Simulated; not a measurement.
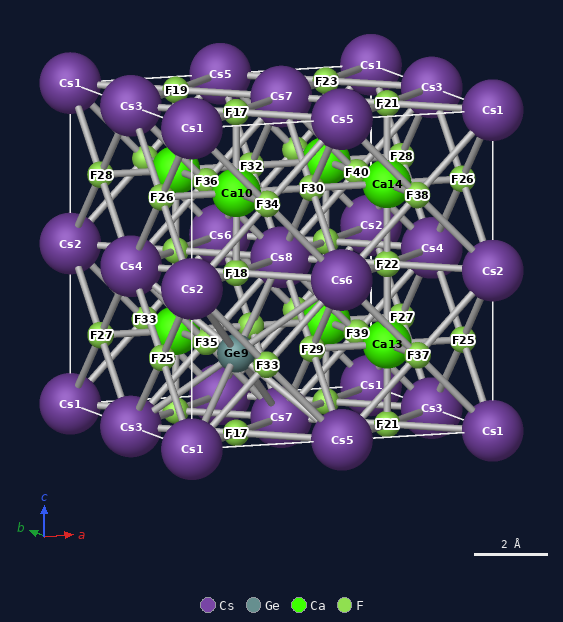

Fig. 1: The structure as given in the input (ball-and-stick view of the cell of the calculation, seen slightly off an axis; atoms are numbered from 1 in the order of the input).

## Two runs on Cs$_{8}$GeCa$_{7}$F$_{24}$

System: Cs$_{8}$GeCa$_{7}$F$_{24}$ (defect cell, 40 atoms in the cell).
Method of run A: DFT, HSE06, PAW, plane waves.

Text and figures count atoms from 1; the logs count them from 0 in places.

### Input file, run A
```yaml
crystal:
  lattice:
    - [8.988828, 0.000000, 0.000000]
    - [0.000000, 8.988828, 0.000000]
    - [0.000000, 0.000000, 8.988828]
  atoms:
    - { symbol: Cs, position: [0.000014, 0.000095, 0.999847] }
    - { symbol: Cs, position: [0.000402, 0.000445, 0.499524] }
    - { symbol: Cs, position: [0.999645, 0.500316, 0.999824] }
    - { symbol: Cs, position: [0.000108, 0.500095, 0.499451] }
    - { symbol: Cs, position: [0.499160, 0.000746, 0.000441] }
    - { symbol: Cs, position: [0.498683, 0.001307, 0.498777] }
    - { symbol: Cs, position: [0.499500, 0.499499, 0.000282] }
    - { symbol: Cs, position: [0.499037, 0.499243, 0.499020] }
    - { symbol: Ge, position: [0.248978, 0.250237, 0.249442] }
    - { symbol: Ca, position: [0.249271, 0.250295, 0.750233] }
    - { symbol: Ca, position: [0.249413, 0.750145, 0.249552] }
    - { symbol: Ca, position: [0.249703, 0.750183, 0.749669] }
    - { symbol: Ca, position: [0.750540, 0.250212, 0.249466] }
    - { symbol: Ca, position: [0.749617, 0.250269, 0.749553] }
    - { symbol: Ca, position: [0.749592, 0.750254, 0.249653] }
    - { symbol: Ca, position: [0.749392, 0.750372, 0.749432] }
    - { symbol: F, position: [0.248286, 0.250227, 0.001286] }
    - { symbol: F, position: [0.248508, 0.250045, 0.500149] }
    - { symbol: F, position: [0.249817, 0.749869, 0.999872] }
    - { symbol: F, position: [0.249722, 0.750294, 0.499374] }
    - { symbol: F, position: [0.750480, 0.250390, 0.999815] }
    - { symbol: F, position: [0.750464, 0.250417, 0.499250] }
    - { symbol: F, position: [0.749194, 0.750564, 0.999707] }
    - { symbol: F, position: [0.749507, 0.750345, 0.499339] }
    - { symbol: F, position: [0.002103, 0.250284, 0.248913] }
    - { symbol: F, position: [0.999744, 0.250300, 0.750030] }
    - { symbol: F, position: [0.999768, 0.750256, 0.249551] }
    - { symbol: F, position: [0.999671, 0.750585, 0.749681] }
    - { symbol: F, position: [0.500798, 0.250102, 0.248888] }
    - { symbol: F, position: [0.499197, 0.250706, 0.750396] }
    - { symbol: F, position: [0.499263, 0.750185, 0.250042] }
    - { symbol: F, position: [0.499401, 0.750016, 0.749315] }
    - { symbol: F, position: [0.248308, 0.000663, 0.248946] }
    - { symbol: F, position: [0.249951, 0.000525, 0.750130] }
    - { symbol: F, position: [0.248432, 0.499637, 0.249314] }
    - { symbol: F, position: [0.249507, 0.500004, 0.749915] }
    - { symbol: F, position: [0.750642, 0.000527, 0.249629] }
    - { symbol: F, position: [0.748931, 0.000480, 0.749301] }
    - { symbol: F, position: [0.750464, 0.499992, 0.249499] }
    - { symbol: F, position: [0.749403, 0.500213, 0.749316] }
  symmetry: { detect: false }
kpoints:
  mp_grid: { grid: [1, 1, 1], shift: [0.25, 0.25, 0.25] }
hamiltonian:
  xc: hse06
scf:
  occupations: { method: fermi_dirac, width: 0.01 }
output:
  forces: true
  eigenvalues: true
  populations: true
  eigenstates: { kpoints: [[0.25, 0.25, 0.25]], e_range: [-6.0, 6.0], localisation: true }
```

Command:
```bash
dft run in.yaml --threads 8 --pin off --max-ram 13300MiB --runs-dir r --events-out ev --progress --plain
```

Hardware: 8 threads of Intel Xeon @ 2.50GHz, 14 GiB of memory available, shared host.

### Output, shortened to warnings, some set-up lines, iterations and results (run A)
```
Basis set: ecut = 420 eV, 14147 PW (Γ), exchange–correlation on 128×128×128 points (8 copies of the dense FFT grid, shifted against one another)
Symmetry: 1 space group operations
k-points: 1
Initial density: superposition of atomic densities (neutral atoms: chi_scale 0, normalization atom), corrected by the library's trained network
[...]
SCF iter   1: F=—  HF=-81845.617455 eV  |F-HF|=—  |Δ(HF+E_count)|=         —  Δρ=1.38e-3  dr2=2.91e-2  ethr=1.77e-3  ⟨swp⟩=15.0  Hψ=1188  notcnv=0
SCF iter   2: F=-81845.616496 eV  HF=-81845.617183 eV  |F-HF|=6.86e-4  |Δ(HF+E_count)|=   2.72e-4  Δρ=8.50e-4  dr2=2.45e-3  ethr=7.51e-7  ⟨swp⟩=3.0  Hψ=1160  notcnv=0  defer=1
SCF 1 stopped early in 2 iterations: F = -81845.616496 eV  dr2 = 2.45e-3
SCF iter   1: F=—  HF=-81887.701094 eV  |F-HF|=—  |Δ(HF+E_count)|=         —  Δρ=8.74e-3  dr2=6.87e-1  ethr=7.57e-6  ⟨swp⟩=12.0  Hψ=1066  notcnv=0
SCF iter   2: F=—  HF=-81887.500723 eV  |F-HF|=—  |Δ(HF+E_count)|=   2.00e-1  Δρ=6.39e-3  dr2=1.02e-1  ethr=7.57e-6  ⟨swp⟩=7.0  Hψ=820  notcnv=0
[... 7 lines ...]
SCF iter   2: F=—  HF=-81887.568658 eV  |F-HF|=—  |Δ(HF+E_count)|=   1.82e-5  Δρ=1.83e-5  dr2=1.18e-6  ethr=1.76e-8  ⟨swp⟩=4.0  Hψ=451  notcnv=0
SCF iter   3: F=—  HF=-81887.568661 eV  |F-HF|=—  |Δ(HF+E_count)|=   2.95e-6  Δρ=1.15e-5  dr2=5.41e-7  ethr=2.61e-10  ⟨swp⟩=8.0  Hψ=706  notcnv=0
SCF iter   4: F=—  HF=-81887.568661 eV  |F-HF|=—  |Δ(HF+E_count)|=   1.23e-7  Δρ=4.53e-6  dr2=1.19e-7  ethr=1.61e-10  ⟨swp⟩=4.0  Hψ=480  notcnv=0
SCF iter   5: F=-81887.568661 eV  HF=-81887.568661 eV  |F-HF|=5.06e-9  |Δ(HF+E_count)|=   3.19e-8  Δρ=1.19e-6  dr2=8.12e-9  ethr=3.12e-11  ⟨swp⟩=4.0  Hψ=456  notcnv=0
SCF 3 converged in 5 iterations: F = -81887.568661 eV  dr2 = 8.12e-9
  Residual-converged pass: ⟨swp⟩=3.0  Hψ=462  notcnv=0  max |occ|·‖R‖ = 1.7e-6 eV (tolerance 2.0e-6 eV)  dr2=7.64e-9  dr2_onsite=4.17e-10  max |Δocc| = 0.0e0
hybrid outer 2: dexx = +3.131e-6 eV, tail = 6.19e-8 eV, Δε = 2.20e-3 eV (about 4.10e-5 eV left of the loop's levels), ΔF = 5.77e-3 eV/Å (tail 4.86e-4)
NSCF: frozen V_eff on 1 k-points
hybrid SCF converged: 2 outer / 12 inner (+2 warm-up), last move |dexx| = 3.13e-6 eV, tail = 6.19e-8 eV
Stability not checked: this state was not tested for a lower state beside it, because the functional holds exact exchange (a hybrid, or Hartree-Fock), whose exchange loop this test does not read (fock_operator; see scf.lower_state_search)
Free energy (F): -81887.568661 eV
Harris-Foulkes:  -81887.568661 eV  (|F-HF|=5.06e-9)
Internal energy: -81887.568661 eV  (E = F + TS)
E sigma→0 (E₀):  -81887.568661 eV
Fermi energy:    7.479023 eV
--- Per-component energies (eV) ---
  E_band       = -2648.901719
  E_kinetic    = 8234.350105
  E_local      = -24919.158670  (includes V_loc(G=0)·N_el)
  E_nonlocal   = 2822.917253
  E_hartree    = 9594.602920
  E_xc         = -3504.219194
  E_vxc        = -3793.937088  (∫ρ·V_xc dr)
  E_exx        = -1027.622542  (= α·E_x^exact, valence–valence)
  E_paw        = -53261.678282  (= ΣΔE_a)
  E_vpaw       = -2127.091379  (= ΣTr[D̂ρ^β])
  E_aug_tail   = 0.050146  (compensation charges beyond the density's cutoff)
  E_ewald      = -19823.392301
  E_core_change = -3.418106  (= ΣΔE_core)
  E_smearing   = -0.000000  (= −TS)
  E_closure    = 0.000011  (closes the sum)
  Σ components = -81887.568661   (vs F -81887.568661, Δ=0.00e0)
--- Forces (eV/Å), atoms counted from 1 ---
  atom   1  Cs    -0.00625526    -0.00008224    -0.00376675
  atom   2  Cs    -0.00671477     0.00030221     0.00100711
  atom   3  Cs     0.00136024     0.00252342    -0.00399162
  atom   4  Cs    -0.00105950    -0.00043773     0.00246816
  atom   5  Cs     0.00462369     0.00026687    -0.00331756
  atom   6  Cs     0.00627524    -0.00423277     0.00296253
  atom   7  Cs    -0.00302827     0.00409526    -0.00002161
  atom   8  Cs    -0.00021778     0.00335703    -0.00150021
  atom   9  Ge    -0.01823978     0.00349850    -0.01504476
  atom  10  Ca     0.00811338     0.00037070     0.00040939
  atom  11  Ca     0.00270196    -0.00184580     0.00178262
  atom  12  Ca     0.00464322     0.00207009     0.00030007
  atom  13  Ca     0.00033842     0.00086230     0.00150242
  atom  14  Ca    -0.00279512     0.00245525     0.00341576
  atom  15  Ca     0.00035780     0.00318319     0.00091280
  atom  16  Ca    -0.00591874     0.00007714    -0.00072166
  atom  17  F      0.00021816     0.00091602     0.00926064
  atom  18  F     -0.00045964     0.00181567     0.00154416
[...]
```

The input of run B differs as follows (lines with − go, lines with + come):
```diff
-  xc: hse06
+  xc: r2scan
+  write_density: true
+  write_potential: true
+  elf: true
+  volumetric_format: npy
```

What does this change do to the results?

The total energies belong to different methods, so their difference says nothing on which is more stable or more accurate. The functional changes from HSE06 to r2SCAN. The SCF takes 9 iterations against 14. The default cutoff goes from 420 to 500 eV with the change. The plane waves at Γ go from 14147 to 18349. On the same kind of shared host run B took about 0.22 times as long.

### Output, shortened to warnings, some set-up lines, iterations and results (run B)
```
Basis set: ecut = 500 eV, 18349 PW (Γ), exchange–correlation on 288×288×288 points (64 copies of the dense FFT grid, shifted against one another)
Symmetry: 1 space group operations
k-points: 1
Initial density: superposition of atomic densities (neutral atoms: chi_scale 0, normalization atom), corrected by the library's trained network
[...]
SCF iter   1: F=—  HF=-82048.723984 eV  |F-HF|=—  |Δ(HF+E_count)|=         —  Δρ=8.22e-3  dr2=5.30e-1  dr2_τ=7.45e-1  ethr=1.77e-3  ⟨swp⟩=9.0  Hψ=979  notcnv=0  defer=3
SCF iter   2: F=—  HF=-82049.553813 eV  |F-HF|=—  |Δ(HF+E_count)|=   8.30e-1  Δρ=3.63e-3  dr2=5.81e-2  dr2_τ=9.88e-3  ethr=1.64e-4  ⟨swp⟩=3.0  Hψ=396  notcnv=0  defer=36
SCF iter   3: F=—  HF=-82049.537133 eV  |F-HF|=—  |Δ(HF+E_count)|=   1.67e-2  Δρ=1.31e-3  dr2=1.10e-2  dr2_τ=1.17e-3  ethr=1.79e-5  ⟨swp⟩=3.0  Hψ=269  notcnv=0  defer=36
SCF iter   4: F=—  HF=-82049.533351 eV  |F-HF|=—  |Δ(HF+E_count)|=   3.78e-3  Δρ=3.46e-4  dr2=4.65e-4  dr2_τ=7.86e-5  ethr=3.41e-6  ⟨swp⟩=3.0  Hψ=296  notcnv=0  defer=36
SCF iter   5: F=—  HF=-82049.533450 eV  |F-HF|=—  |Δ(HF+E_count)|=   9.85e-5  Δρ=1.05e-4  dr2=5.98e-5  dr2_τ=4.19e-6  ethr=1.44e-7  ⟨swp⟩=2.0  Hψ=324  notcnv=0  defer=36
SCF iter   6: F=—  HF=-82049.534175 eV  |F-HF|=—  |Δ(HF+E_count)|=   7.25e-4  Δρ=3.45e-5  dr2=5.97e-6  dr2_τ=7.19e-7  ethr=1.85e-8  ⟨swp⟩=2.0  Hψ=357  notcnv=0  defer=36
SCF iter   7: F=—  HF=-82049.534178 eV  |F-HF|=—  |Δ(HF+E_count)|=   3.05e-6  Δρ=1.78e-5  dr2=1.79e-6  dr2_τ=1.44e-7  ethr=1.84e-9  ⟨swp⟩=2.0  Hψ=316  notcnv=0  defer=36
SCF iter   8: F=—  HF=-82049.534177 eV  |F-HF|=—  |Δ(HF+E_count)|=   2.25e-7  Δρ=6.00e-6  dr2=2.41e-7  dr2_τ=1.45e-8  ethr=5.52e-10  ⟨swp⟩=2.0  Hψ=320  notcnv=0  defer=36
SCF iter   9: F=-82049.534177 eV  HF=-82049.534177 eV  |F-HF|=1.70e-9  |Δ(HF+E_count)|=   2.84e-8  Δρ=9.58e-7  dr2=4.95e-9  dr2_τ=6.95e-10  ethr=3.09e-11  ⟨swp⟩=17.0  Hψ=1776 …
SCF 1 converged in 9 iterations: F = -82049.534177 eV  dr2 = 4.95e-9
NSCF: frozen V_eff on 1 k-points
SCF converged after 9 iterations
Free energy (F): -82049.534177 eV
Harris-Foulkes:  -82049.534177 eV  (|F-HF|=1.70e-9)
Internal energy: -82049.534177 eV  (E = F + TS)
E sigma→0 (E₀):  -82049.534177 eV
Fermi energy:    7.619010 eV
--- Per-component energies (eV) ---
  E_band       = -2265.794306
  E_kinetic    = 8221.597750
  E_local      = -24911.773786  (includes V_loc(G=0)·N_el)
  E_nonlocal   = 2832.772319
  E_hartree    = 9580.119449
  E_xc         = -4258.350940
  E_vxc        = -5360.047309  (∫ρ·V_xc dr)
  E_paw        = -53687.546075  (= ΣΔE_a)
  E_vpaw       = -2556.444234  (= ΣTr[D̂ρ^β])
  E_aug_tail   = 0.024191  (compensation charges beyond the density's cutoff)
  E_vtau       = 347.843670  (kinetic-family band-sum trace: ∫τ·v_τ [+ j·A + Jᵃ·Aᵃ] dr)
  E_ewald      = -19823.392301
  E_core_change = -2.984785  (= ΣΔE_core)
  E_smearing   = -0.000000  (= −TS)
  E_closure    = 0.000000  (closes the sum)
  Σ components = -82049.534177   (vs F -82049.534177, Δ=0.00e0)
--- Forces (eV/Å), atoms counted from 1 ---
  atom   1  Cs    -0.00290034     0.00355289    -0.00054290
  atom   2  Cs    -0.00310279     0.00419593    -0.00264716
  atom   3  Cs     0.00499967    -0.00082613    -0.00061974
  atom   4  Cs     0.00273724    -0.00422170    -0.00124494
  atom   5  Cs     0.00082114     0.00424727     0.00064717
  atom   6  Cs     0.00238208    -0.00007523    -0.00116406
  atom   7  Cs    -0.00713952     0.00041876     0.00408822
  atom   8  Cs    -0.00436853    -0.00086623    -0.00585526
  atom   9  Ge    -0.02041366     0.00356729    -0.01606203
  atom  10  Ca     0.00930497     0.00014219     0.00134569
  atom  11  Ca     0.00363378    -0.00171051     0.00234215
  atom  12  Ca     0.00404384     0.00234350    -0.00006210
  atom  13  Ca     0.00193067     0.00096166     0.00215552
  atom  14  Ca    -0.00371033     0.00259971     0.00300363
  atom  15  Ca    -0.00039041     0.00304075     0.00049632
  atom  16  Ca    -0.00521304    -0.00009916    -0.00034645
  atom  17  F     -0.00163450     0.00091466    -0.00885261
  atom  18  F     -0.00247174     0.00217693     0.02546065
  atom  19  F     -0.00017910     0.00300675    -0.00219715
  atom  20  F     -0.00311522     0.00040652     0.00082449
  atom  21  F     -0.00011702    -0.00231569    -0.00494783
  atom  22  F     -0.00100133    -0.00165384     0.00222894
  atom  23  F      0.00089031    -0.00349609    -0.00263801
  atom  24  F      0.00089566    -0.00082504     0.00628964
  atom  25  F     -0.00642488    -0.00008342     0.00112314
  atom  26  F     -0.00501541    -0.00209411     0.00002450
  atom  27  F     -0.00169799    -0.00162116     0.00087982
  atom  28  F      0.00045068    -0.00198407    -0.00148254
[...]
```

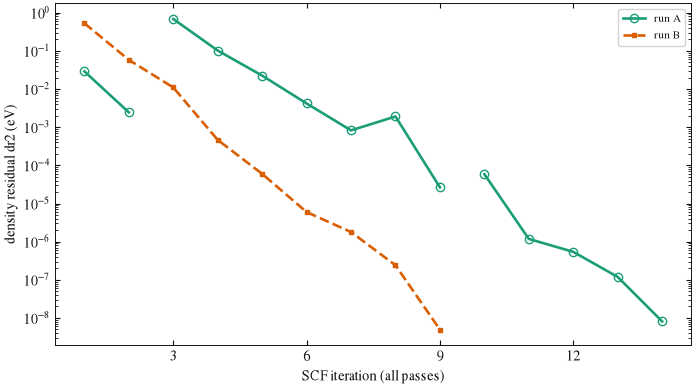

Fig. 2: Convergence of the two runs: density residual dr2 against the SCF iteration. A break in a curve parts two SCF passes. Run A takes 14 iterations in all, and run B takes 9.

### The two runs side by side

```csv
quantity,run A,run B
outcome,converged,converged
free energy per atom (eV),−2047.1892,−2051.2384
largest force (eV/Å),0.024,0.038
SCF iterations,14,9
irreducible k-points,1,1
plane waves at Γ,14147,18349
wall time (shared host),93 s,21 s
```

For both runs: The k-point mesh may be coarse for a cell of this size, so the results may not be converged.
